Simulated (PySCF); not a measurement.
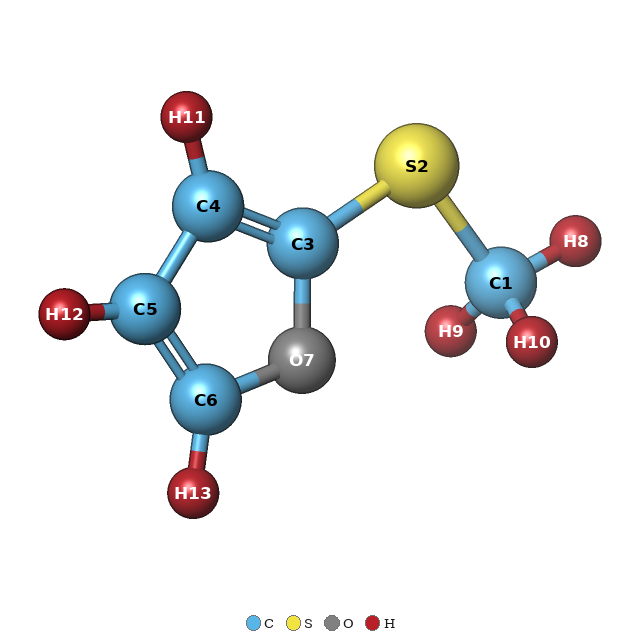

The atoms are numbered. The geometry was computed by an optimisation with PBE0-D3(BJ)/def2-SVP. No frequency run is at hand to confirm it as a minimum.

Estimate the angles S2–C1–H9, S2–C3–C4, C3–C4–C5, C3–C4–H11, C4–C3–O7, C4–C5–C6, C4–C5–H12, C5–C4–H11, C5–C6–O7, C5–C6–H13, C6–C5–H12, O7–C6–H13.

| angle | degrees |
| --- | --- |
| S2–C1–H9 | 111.2 |
| S2–C3–C4 | 130.7 |
| C3–C4–C5 | 105.6 |
| C3–C4–H11 | 126.5 |
| C4–C3–O7 | 110.4 |
| C4–C5–C6 | 106.4 |
| C4–C5–H12 | 127.1 |
| C5–C4–H11 | 127.9 |
| C5–C6–O7 | 110.0 |
| C5–C6–H13 | 134.1 |
| C6–C5–H12 | 126.5 |
| O7–C6–H13 | 116.0 |

The PBE0-D3(BJ)/def2-SVP geometry optimisation behind this (13 atoms in its input) took 50 s on one thread (processor not recorded).
